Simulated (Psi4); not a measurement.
Run report: GaHF, excited-state calculation

- system: GaHF, multiplicity 2, SMILES [F][GaH]
- method: TDA (wB97X)/pcseg-2, UKS (Psi4 1.11)

The geometry comes from this level: PBE0-D4/def2-TZVP.

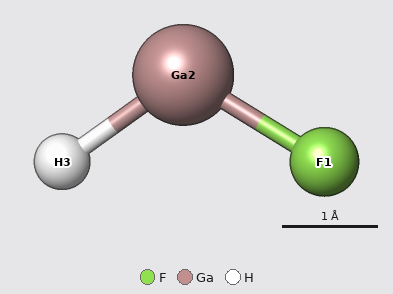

Fig. 1: The structure as given in the input (ball-and-stick view, seen at a tilt; atoms are numbered from 1 in the order of the input). Sticks mark near contacts.

## Input file (fgah.py)
```python
import psi4

psi4.set_memory('1600 MB')
psi4.set_num_threads(1)
psi4.set_output_file('psi4.out', False)

geom = psi4.geometry("""
0 2
F
Ga 1 1.767263
H 2 1.609656 1 114.09323
symmetry c1
""")

psi4.set_options(dict(basis='pcseg-2', reference='uks', save_jk=True))

from psi4.driver.procrouting.response.scf_response import tdscf_excitations
energy_value, wavefunction = psi4.energy("wb97x", molecule=geom, return_wfn=True)
states = tdscf_excitations(wavefunction, states=6, tda=True)
for k, s in enumerate(states, 1):
    print(f"root {k}: {s['EXCITATION ENERGY'] * 27.211386:.4f} eV  f = {s['OSCILLATOR STRENGTH (LEN)']:.4f}  {s['SYMMETRY']}")
print(f'wb97x energy: {energy_value:.10f} Eh')
```

Machine: 1 thread of Intel Xeon @ 2.90GHz (Ice Lake), 16 GiB of memory available, shared host.

Command:
```bash
python fgah.py
```

## Log
```
Psi4 1.11 release

   => Loading Basis Set <=

    Name: PCSEG-2
    Role: ORBITAL
    Keyword: BASIS

         ---------------------------------------------------------
                                   SCF
                              UKS Reference
                        1 Threads,   1525 MiB Core
         ---------------------------------------------------------

  ==> Geometry <==

    Molecular point group: c1
    Full point group: Cs

    Geometry (in Angstrom), charge = 0, multiplicity = 2:

       Center              X                  Y                   Z               Mass
    ------------   -----------------  -----------------  -----------------  -----------------
         F           -0.016652366705     1.397171147882     0.000000000000    18.998403162730
         GA          -0.016652366705    -0.370091852118     0.000000000000    68.925573500000
         H            1.452774295840    -1.027189806564     0.000000000000     1.007825032230

  Running in c1 symmetry.

  Rotational constants: A =      8.02522  B =      0.35384  C =      0.33890 [cm^-1]
  Rotational constants: A = 240590.12500  B =  10607.98412  C =  10160.01369 [MHz]
  Nuclear repulsion =   95.413144264893646

  Charge       = 0
  Multiplicity = 2
  Electrons    = 41
  Nalpha       = 21
  Nbeta        = 20

  ==> Algorithm <==

  SCF Algorithm Type is DF.
  DIIS enabled.
  MOM disabled.
  Fractional occupation disabled.
  Guess Type is SAD.
  Energy threshold   = 1.00e-06
  Density threshold  = 1.00e-06
  Integral threshold = 1.00e-12

  ==> Primary Basis <==

  Basis Set: PCSEG-2
    Blend: PCSEG-2
    Number of shells: 31
    Number of basis functions: 87
    Number of Cartesian functions: 99
    Spherical Harmonics?: true
    Max angular momentum: 3

  ==> DFT Potential <==

   => LibXC <=

    Version 7.1.2

   => Composite Functional: WB97X <=

    wB97X Hyb-GGA Exchange-Correlation Functional

    Deriv               =              1
    GGA                 =           TRUE
    Meta                =          FALSE

    Exchange Hybrid     =           TRUE
    MP2 Hybrid          =          FALSE

   => Exchange-Correlation Functionals <=

    1.0000   wB97X range-separated functional

   => Exact (HF) Exchange <=

    0.8423            HF,LR [omega = 0.3000]
    0.1577               HF

   => LibXC Density Thresholds  <==

    XC_HYB_GGA_XC_WB97X:  1.00E-14

   => Molecular Quadrature <=

    Radial Scheme          =       TREUTLER
    Pruning Scheme         =           NONE
    Nuclear Scheme         =       TREUTLER

    Blocking Scheme        =         OCTREE
    BS radius alpha        =              1
    Pruning alpha          =              1
    Radial Points          =             75
    Spherical Points       =            302
    Total Points           =          65987
    Total Blocks           =            551
    Max Points             =            256
    Max Functions          =             87
    Weights Tolerance      =       1.00E-15

   => Loading Basis Set <=

    Name: (PCSEG-2 AUX)
    Role: JKFIT
    Keyword: DF_BASIS_SCF

  ==> Integral Setup <==

  DFHelper Memory: AOs need 0.064 GiB; user supplied 0.981 GiB.
  SCF_SUBTYPE=INCORE selected. In-core MEM_DF algorithm will be used.
  Using in-core AOs.

  ==> MemDFJK: Density-Fitted J/K Matrices <==

    J tasked:                   Yes
    K tasked:                   Yes
    wK tasked:                  Yes
    Omega:                3.000E-01
    Memory [MiB]:              1004
    Algorithm:                 Core
    Schwarz Cutoff:           1E-12
    Mask sparsity (%):       0.3435
    Fitting Condition:        1E-10

   => Auxiliary Basis Set <=

  Basis Set: (PCSEG-2 AUX)
    Blend: DEF2-UNIVERSAL-JKFIT
    Number of shells: 91
    Number of basis functions: 361
    Number of Cartesian functions: 484
    Spherical Harmonics?: true
    Max angular momentum: 5

  Cached 100.0% of DFT collocation blocks in 0.137 [GiB].

  Minimum eigenvalue in the overlap matrix is 5.8950447428E-03.
  Reciprocal condition number of the overlap matrix is 1.3895760575E-03.
    Using symmetric orthogonalization.

  ==> Pre-Iterations <==

  SCF Guess: Superposition of Atomic Densities via on-the-fly atomic UHF (no occupation information).

   -------------------------
    Irrep   Nso     Nmo
   -------------------------
     A         87      87
   -------------------------
    Total      87      87
   -------------------------

  ==> Iterations <==

                           Total Energy        Delta E     RMS |[F,P]|

   @DF-UKS iter SAD: -2021.41853683325212   -2.02142e+03   0.00000e+00
   @DF-UKS iter   1: -2024.24068839124493   -2.82215e+00   2.29287e-02 DIIS/ADIIS
   @DF-UKS iter   2: -2022.65239882163041    1.58829e+00   4.49157e-02 DIIS/ADIIS
   @DF-UKS iter   3: -2025.38672680664718   -2.73433e+00   1.89156e-03 DIIS/ADIIS
   @DF-UKS iter   4: -2025.39585585362943   -9.12905e-03   2.20874e-04 DIIS/ADIIS
   @DF-UKS iter   5: -2025.39624460985306   -3.88756e-04   9.04611e-05 DIIS
   @DF-UKS iter   6: -2025.39628971248749   -4.51026e-05   6.45691e-05 DIIS
   @DF-UKS iter   7: -2025.39630973892213   -2.00264e-05   1.88980e-05 DIIS
   @DF-UKS iter   8: -2025.39631335959439   -3.62067e-06   5.75451e-06 DIIS
   @DF-UKS iter   9: -2025.39631407712068   -7.17526e-07   1.67151e-06 DIIS
   @DF-UKS iter  10: -2025.39631415359486   -7.64742e-08   5.36218e-07 DIIS
  Energy and wave function converged.

  ==> Post-Iterations <==

   Electrons on quadrature grid:
      Nalpha   =   20.9999986781 ; deviation = -1.322e-06
      Nbeta    =   19.9999982265 ; deviation = -1.773e-06
      Ntotal   =   40.9999969046 ; deviation = -3.095e-06

   @Spin Contamination Metric:   5.025792680E-03
   @S^2 Expected:                7.500000000E-01
   @S^2 Observed:                7.550257927E-01
   @S   Expected:                5.000000000E-01
   @S   Observed:                5.000000000E-01

    Orbital Energies [Eh]
    ---------------------

    Alpha Occupied:

       1A   -372.286312     2A    -45.885550     3A    -40.635560
       4A    -40.633280     5A    -40.631794     6A    -24.686648
       7A     -5.610633     8A     -3.902399     9A     -3.895199
      10A     -3.892039    11A     -1.250846    12A     -0.962386
      13A     -0.960291    14A     -0.958425    15A     -0.955237
      16A     -0.950816    17A     -0.588099    18A     -0.508650
      19A     -0.497293    20A     -0.478564    21A     -0.314689

    Alpha Virtual:

      22A      0.004124    23A      0.073350    24A      0.111237
      25A      0.169409    26A      0.187137    27A      0.211705
      28A      0.242451    29A      0.247848    30A      0.276187
      31A      0.295532    32A      0.332385    33A      0.408579
      34A      0.462429    35A      0.644360    36A      0.675970
      37A      0.682787    38A      0.837816    39A      0.877790
      40A      0.891888    41A      0.900782    42A      0.945473
      43A      0.949878    44A      0.980010    45A      1.003247
      46A      1.050191    47A      1.052325    48A      1.121865
      49A      1.134802    50A      1.168294    51A      1.231699
      52A      1.263692    53A      1.404121    54A      1.415429
      55A      1.527449    56A      1.808817    57A      1.841585
      58A      2.047334    59A      2.073730    60A      2.394425
      61A      2.417945    62A      2.495430    63A      3.097052
      64A      3.120128    65A      3.460348    66A      3.932792
      67A      3.938041    68A      4.107048    69A      4.128754
      70A      4.205479    71A      4.483066    72A      4.499572
      73A      4.541334    74A      4.548714    75A      4.580057
      76A      4.600245    77A      4.627147    78A      4.644003
      79A      4.698429    80A      4.838982    81A      5.026422
      82A      5.532991    83A      7.671749    84A      7.679427
      85A      7.889751    86A      7.913324    87A      8.136409

    Beta Occupied:

       1A   -372.285265     2A    -45.884590     3A    -40.634998
       4A    -40.631739     5A    -40.630882     6A    -24.684306
       7A     -5.608469     8A     -3.900564     9A     -3.892031
      10A     -3.891161    11A     -1.244393    12A     -0.959127
      13A     -0.957633    14A     -0.956677    15A     -0.951941
      16A     -0.948204    17A     -0.570097    18A     -0.494516
      19A     -0.492455    20A     -0.454927

    Beta Virtual:

      21A     -0.068041    22A      0.006397    23A      0.078086
      24A      0.138855    25A      0.177704    26A      0.202980
      27A      0.227142    28A      0.230624    29A      0.253540
      30A      0.270481    31A      0.285499    32A      0.329620
      33A      0.421252    34A      0.455675    35A      0.644301
      36A      0.679152    37A      0.682676    38A      0.845260
      39A      0.888040    40A      0.897382    41A      0.908686
      42A      0.953762    43A      0.954816    44A      0.982947
      45A      1.008733    46A      1.050083    47A      1.059348
      48A      1.120342    49A      1.137667    50A      1.171271
      51A      1.234443    52A      1.271054    53A      1.412325
      54A      1.420786    55A      1.533811    56A      1.829510
      57A      1.853472    58A      2.049066    59A      2.077346
      60A      2.396643    61A      2.422697    62A      2.499024
      63A      3.099086    64A      3.125413    65A      3.465431
      66A      3.966116    67A      3.971512    68A      4.132370
      69A      4.155021    70A      4.230170    71A      4.512074
      72A      4.526277    73A      4.543318    74A      4.556724
      75A      4.591026    76A      4.607803    77A      4.631060
      78A      4.648296    79A      4.708486    80A      4.856998
      81A      5.046383    82A      5.548295    83A      7.676897
      84A      7.684441    85A      7.895550    86A      7.921626
      87A      8.143967

    Final Occupation by Irrep:
              A
    DOCC [    20 ]
    SOCC [     1 ]
    NA   [    21 ]
    NB   [    20 ]

  @DF-UKS Final Energy: -2025.39631415359486

   => Energetics <=

    Nuclear Repulsion Energy =             95.4131442648936456
    One-Electron Energy =               -3015.3797259631573979
    Two-Electron Energy =                 961.6734630422646433
    DFT Exchange-Correlation Energy =     -67.1031954975958485
    Empirical Dispersion Energy =           0.0000000000000000
    VV10 Nonlocal Energy =                  0.0000000000000000
    Total Energy =                      -2025.3963141535948580

  UHF NO Occupations:
  HONO-2 :   19  A 1.9996872
  HONO-1 :   20  A 1.9978442
  HONO-0 :   21  A 1.0000000
  LUNO+0 :   22  A 0.0021558
  LUNO+1 :   23  A 0.0003128
  LUNO+2 :   24  A 0.0000187
  LUNO+3 :   25  A 0.0000113

Computation Completed

Properties will be evaluated at   0.000000,   0.000000,   0.000000 [a0]

Properties computed using the SCF density matrix

 Multipole Moments:

 ------------------------------------------------------------------------------------
     Multipole            Electronic (a.u.)      Nuclear  (a.u.)        Total (a.u.)
 ------------------------------------------------------------------------------------

 L = 1.  Multiply by 2.5417464519 to convert [e a0] to [Debye]
 Dipole X            :         -1.5346909            1.4866090           -0.0480818
 Dipole Y            :         -1.0426787            0.1407905           -0.9018882
 Dipole Z            :          0.0000000            0.0000000            0.0000000
 Magnitude           :                                                    0.9031690

 ------------------------------------------------------------------------------------

	total time  =          5 seconds =       0.08 minutes

******************************************************************************************
**********                               WARNING                                **********
**********       The names of excited state variables changed between 1.5       **********
**********     and 1.6. For a quick solution, remove the symmetry specifier     **********
**********   from the variable name. For full details, see 'Notes on Psivars'   **********
**********                        in the documentation.                         **********
******************************************************************************************

         ---------------------------------------------------------
                         TDSCF excitation energies
         ---------------------------------------------------------

  ==> Options <==

     Residual threshold  : 1.0000e-04
     Initial guess       : denominators
     Reference           : UHF
     Solver type         : TDA (Davidson)

  ==> Requested Excitations <==

      6 singlet states with A symmetry

  ==> Seeking the lowest 6 singlet states with A symmetry

                         Generalized Davidson Solver

  ==> Options <==

    Max number of iterations        = 60
    Eigenvector tolerance           = 1.0000e-04
    Max number of expansion vectors = 1200

  => Iterations <=
                           Max[D[value]]     Max[|R|]   # vectors
  DavidsonSolver iter   1:   2.52915e-01  8.25544e-02     24
  DavidsonSolver iter   2:   8.28511e-03  3.75569e-02     30
  DavidsonSolver iter   3:   1.11575e-03  7.62213e-03     36
  DavidsonSolver iter   4:   4.77146e-05  1.91775e-03     42
  DavidsonSolver iter   5:   3.10404e-06  5.20657e-04     48
  DavidsonSolver iter   6:   1.44129e-07  1.37154e-04     53
  DavidsonSolver iter   7:   9.05615e-09  4.67510e-05     55      Converged

******************************************************************************************
**********                               WARNING                                **********
**********  Length-gauge rotatory strengths are **NOT** gauge-origin invariant  **********
******************************************************************************************

                                    Excitation Energy         Total Energy        Oscillator Strength             Rotatory Strength
     #   Sym: GS->ES (Trans)        au              eV              au          au (length)    au (velocity)    au (length)    au (velocity)
    ---- -------------------- --------------- --------------- --------------- --------------- --------------- --------------- ---------------
     1        A->A (1 A)       0.10684         2.90728        -2025.28947      0.0315          0.0000         -0.0000         -0.0000
     2        A->A (1 A)       0.17862         4.86058        -2025.21769      0.0348          0.0064         -0.0000          0.0000
     3        A->A (1 A)       0.19050         5.18389        -2025.20581      0.0367          0.0343         -0.0000          0.0000
     4        A->A (1 A)       0.21317         5.80068        -2025.18314      0.0026          0.0014          0.0000         -0.0000
     5        A->A (1 A)       0.21779         5.92645        -2025.17852      0.0129          0.0057         -0.0000         -0.0000
     6        A->A (1 A)       0.24490         6.66395        -2025.15142      0.3025          0.2057         -0.0000         -0.0000

Contributing excitations
Only contributions with abs(coeff) > 1.00e-01 will be printed:

Excited State    1 (1 A):   0.10684 au   426.46 nm f = 0.0315
Alpha orbitals:
  Sums of squares: Xssq =  9.934684e-01
     21a (a) ->  22a (a)   -0.984104 (96.846%)
     21a (a) ->  26a (a)   -0.146737 ( 2.153%)
Beta orbitals:
  Sums of squares: Xssq =  6.531619e-03

Excited State    2 (1 A):   0.17862 au   255.08 nm f = 0.0348
Alpha orbitals:
  Sums of squares: Xssq =  1.153333e-01
     21a (a) ->  23a (a)   -0.181118 ( 3.280%)
     21a (a) ->  24a (a)    0.201752 ( 4.070%)
     21a (a) ->  27a (a)   -0.157180 ( 2.471%)
Beta orbitals:
  Sums of squares: Xssq =  8.846667e-01
     20a (b) ->  21a (b)   -0.933935 (87.223%)

Excited State    3 (1 A):   0.19050 au   239.17 nm f = 0.0367
Alpha orbitals:
  Sums of squares: Xssq =  9.514064e-01
     21a (a) ->  23a (a)   -0.955723 (91.341%)
     21a (a) ->  29a (a)   -0.169853 ( 2.885%)
Beta orbitals:
  Sums of squares: Xssq =  4.859356e-02
     20a (b) ->  21a (b)    0.191154 ( 3.654%)

Excited State    4 (1 A):   0.21317 au   213.74 nm f = 0.0026
Alpha orbitals:
  Sums of squares: Xssq =  2.164914e-03
Beta orbitals:
  Sums of squares: Xssq =  9.978351e-01
     18a (b) ->  21a (b)   -0.982719 (96.574%)
     18a (b) ->  23a (b)   -0.121480 ( 1.476%)

Excited State    5 (1 A):   0.21779 au   209.20 nm f = 0.0129
Alpha orbitals:
  Sums of squares: Xssq =  5.194047e-02
     19a (a) ->  22a (a)   -0.108762 ( 1.183%)
     21a (a) ->  24a (a)   -0.147906 ( 2.188%)
Beta orbitals:
  Sums of squares: Xssq =  9.480595e-01
     17a (b) ->  21a (b)    0.101259 ( 1.025%)
     19a (b) ->  21a (b)   -0.948488 (89.963%)
     19a (b) ->  23a (b)   -0.111482 ( 1.243%)

Excited State    6 (1 A):   0.24490 au   186.05 nm f = 0.3025
Alpha orbitals:
  Sums of squares: Xssq =  8.803127e-01
     21a (a) ->  24a (a)    0.901114 (81.201%)
     21a (a) ->  25a (a)    0.175863 ( 3.093%)
Beta orbitals:
  Sums of squares: Xssq =  1.196873e-01
     17a (b) ->  21a (b)   -0.204508 ( 4.182%)
     19a (b) ->  21a (b)   -0.144776 ( 2.096%)
     20a (b) ->  21a (b)    0.204669 ( 4.189%)

******************************************************************************************
**********                               WARNING                                **********
**********       The names of excited state variables changed between 1.5       **********
**********     and 1.6. For a quick solution, remove the symmetry specifier     **********
**********   from the variable name. For full details, see 'Notes on Psivars'   **********
**********                        in the documentation.                         **********
******************************************************************************************
```

## Standard output
```
root 1: 2.9073 eV  f = 0.0315  A
root 2: 4.8606 eV  f = 0.0348  A
root 3: 5.1839 eV  f = 0.0367  A
root 4: 5.8007 eV  f = 0.0026  A
root 5: 5.9264 eV  f = 0.0129  A
root 6: 6.6639 eV  f = 0.3025  A
wb97x energy: -2025.3963141536 Eh
```

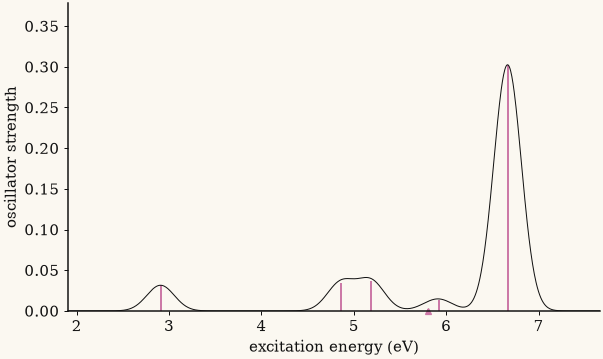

Fig. 2: Computed excitations as sticks (degenerate states added up, dark ones marked on the axis), with a Gaussian envelope of 0.35 eV full width at half maximum, scaled to the tallest. Of the 6 states the lowest lies at 2.91 eV (f = 0.032); the strongest line is at 6.66 eV, or 186 nm (f = 0.302).

## Results in brief

```csv
quantity,value
outcome,converged
total energy,−2025.396314 hartree
basis functions,87
⟨S²⟩,0.755
dipole moment,2.30 D
lowest excitation,2.91 eV
wall time,26 s
peak memory,0.46 GiB
```
